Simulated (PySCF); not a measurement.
Atomic calculation, with input and output: Ge²⁺

System: Ge²⁺, configuration 1s2 2s2 2p6 3s2 3p6 3d10 4s1 5s1, multiplicity 3.
Method: unrestricted PBE0, x2c-TZVPPall plus 1 even-tempered diffuse shell per l, spin-free X2C-1e, Gaussian nucleus (PySCF).

Input:
```python
from pyscf import gto, scf, dft, mp, cc
import basis_set_exchange as bse
mol = gto.M(atom="Ge 0 0 0", charge=2, spin=2, symmetry="D2h",
            basis=gto.basis.parse(bse.get_basis("x2c-TZVPPall", elements=["Ge"], fmt="nwchem", augment_diffuse=1)),
            nucmod="G")
mf = dft.UKS(mol, xc="PBE0").sfx2c1e()
mf.irrep_nelec = {'Ag': (7, 5), 'B1g': (1, 1), 'B2g': (1, 1), 'B3g': (1, 1), 'B1u': (2, 2), 'B2u': (2, 2), 'B3u': (2, 2)}
mf.kernel()
```

The script is an equivalent of what the driver set up; the driver started from orbitals of its own, so the log can be shorter than this script's would be, and it computed the properties (radii, ⟨L²⟩, response) afterwards. It held the occupations shell by shell, which the script's counts by irreducible representation don't always enforce.

Hardware: 1 CPU thread, shared host.

Output (extracts):
```
damping factor = 0
level_shift factor = 0
DIIS = <class 'pyscf.scf.diis.CDIIS'>
diis_start_cycle = 1
diis_space = 10
diis_damp = 0
SCF conv_tol = 1e-09
SCF conv_tol_grad = None
number electrons alpha = 16  beta = 14
XC functionals = PBE0
    C. Adamo and V. Barone.,  J. Chem. Phys. 110, 6158 (1999)
    M. Ernzerhof and G. E. Scuseria.,  J. Chem. Phys. 110, 5029 (1999)
cycle= 1 E= -2096.86485790195  delta_E= -0.0046  |g|= 0.122  |ddm|= 0.475
cycle= 2 E= -2096.86485107765  delta_E= 6.82e-06  |g|= 0.121  |ddm|= 0.189
cycle= 3 E= -2096.86656638053  delta_E= -0.00172  |g|= 0.000966  |ddm|= 0.0474
cycle= 4 E= -2096.866566852  delta_E= -4.71e-07  |g|= 6.93e-05  |ddm|= 0.0122
cycle= 5 E= -2096.86656685421  delta_E= -2.21e-09  |g|= 1.4e-06  |ddm|= 0.000759
cycle= 6 E= -2096.86656685421  delta_E= -4.55e-12  |g|= 1.19e-07  |ddm|= 2.81e-05
converged SCF energy = -2096.86656685421  <S^2> = 2.0003456  2S+1 = 3.0002304
```

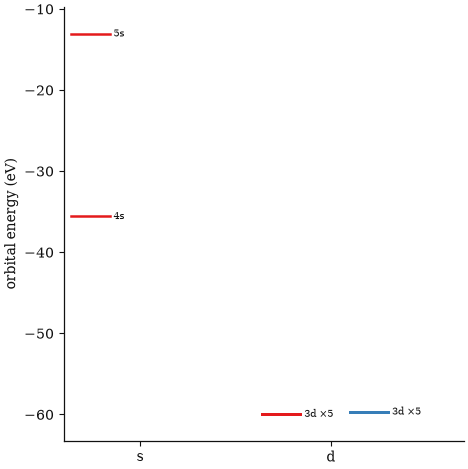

Orbital energies of the mean field, from the top down to −60.0 eV, by angular momentum, α spin at the left of each column and β at the right; ×n counts the orbitals under one label. Empty levels that the record names by l alone aren't drawn. The highest filled orbital is 5s α at −13.1 eV, the lowest empty one s β at −31.0 eV.

Key numbers:

- outcome: converged
- total energy: −2096.8666 hartree
- ⟨S²⟩: 2.000
- SCF iterations: 6
- CPU time: 2.2 s (integrals apart)

Notes:

The driver held the occupations shell by shell, and empty p levels lie below the filled 5s. This is not the ground configuration of the species. Caveats: unstable response matrix: no polarizability.
